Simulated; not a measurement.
C₈H₁₀Ni (NiCp(allyl))

```
atom    x (Å)    y (Å)    z (Å)
  Ni  -0.0305  -0.0074  -0.1909
   C  -0.6607   0.9979   1.5070
   C   0.7758   0.9442   1.5728
   C   1.1548  -0.4060   1.5780
   C  -0.0438  -1.1958   1.5049
   C  -1.1689  -0.3271   1.5525
   H  -1.2557   1.9102   1.4913
   H   1.4413   1.8061   1.5845
   H   2.1714  -0.7959   1.5923
   H  -0.0799  -2.2845   1.4887
   H  -2.2166  -0.6217   1.5520
   C   0.1030  -1.2112  -1.7519
   C   0.4885   0.1190  -2.0419
   C  -0.4650   1.1236  -1.7521
   H  -0.9216  -1.5423  -1.9601
   H   0.8567  -2.0040  -1.7690
   H   1.5379   0.3743  -2.2285
   H  -1.5271   0.9469  -1.9604
   H  -0.1598   2.1740  -1.7692
```

Geometry: PBE0-D4/def2-SVP.

These are results of an electronic-structure code, RKS PBE0-D4/def2-TZVP, not measurements.

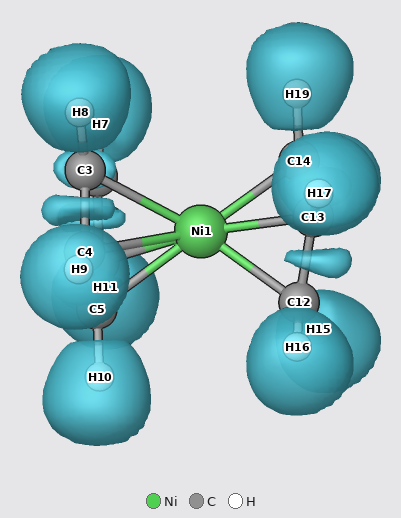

Figure 1. Isosurface of the electron localisation function at 0.85 (cyan), seen at a tilt. Core shells and regions of very low density are left out.

Q: Where are the electrons localised?

A: The ELF exceeds this value in seven regions between bonded C–C atoms (shared pairs) and ten regions around hydrogen nuclei. Along the contacts the grid gives the following. C–C (1.40 Å): the ELF peaks at about 0.95 between the atoms (a covalent bond). C–Ni (1.93 Å): the ELF peaks at about 0.60 in the valence shell of C, 0.7 Å from its nucleus, and is about 0.20 at the midpoint.

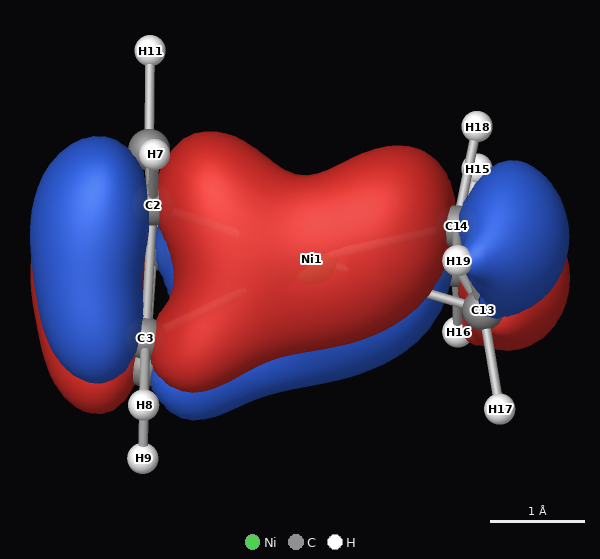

Figure 2. The HOMO−1 at ±0.1 Å⁻³ᐟ² (red and blue are the two phases), seen from one side.

Q: Describe this orbital and give its energy.

A: By Hirshfeld shares it lies mainly on Ni1 (about 20 %), C2 (about 15 %), C5 (about 15 %), C12 (about 10 %), C14 (about 10 %), C3 (about 10 %) and C4 (about 10 %). Its energy is −6.75 eV.

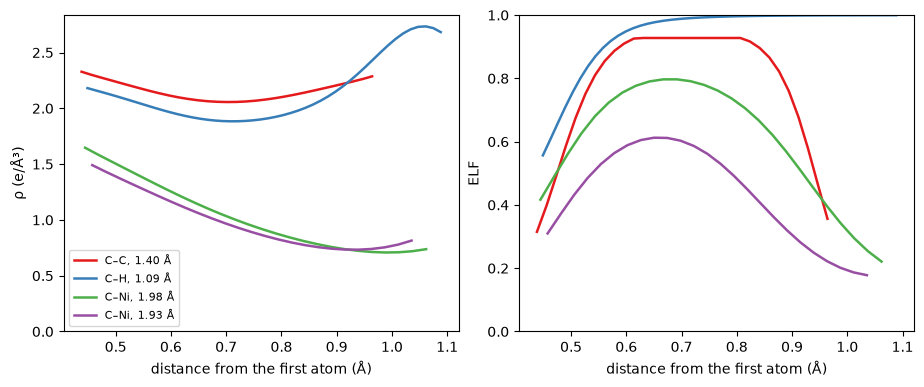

Figure 3. Total electron density and electron localisation function along straight lines between neighbouring atoms. The curves leave out the atomic cores.

Q: Compare the contacts.

A: C–C (1.40 Å): ρ at the midpoint is about 2.1 e/Å³; the ELF peaks at about 0.95 between the atoms: a covalent bond.
C–H (1.09 Å): ρ at the midpoint is about 2 e/Å³; the ELF climbs to about 1 towards the hydrogen, as it does in any bond to H: an ordinary covalent bond to hydrogen.
C–Ni (1.98 Å): the density is about 0.71 e/Å³ at the midpoint; the ELF peaks at about 0.80 in the valence shell of C, 0.7 Å from its nucleus, and is about 0.35 at the midpoint.
C–Ni (1.93 Å): the density is about 0.74 e/Å³ at the midpoint; the ELF peaks at about 0.60 in the valence shell of C, 0.7 Å from its nucleus, and is about 0.20 at the midpoint.

The PBE0-D4/def2-TZVP single point behind this (19 atoms in its input) needed 23 s on 4 threads of Arm Neoverse N1. Command: `dft run in.yaml --threads 4 --pin off --events-out ev --progress --plain --max-ram 8704MiB`. The host was shared, and the program was a development build.
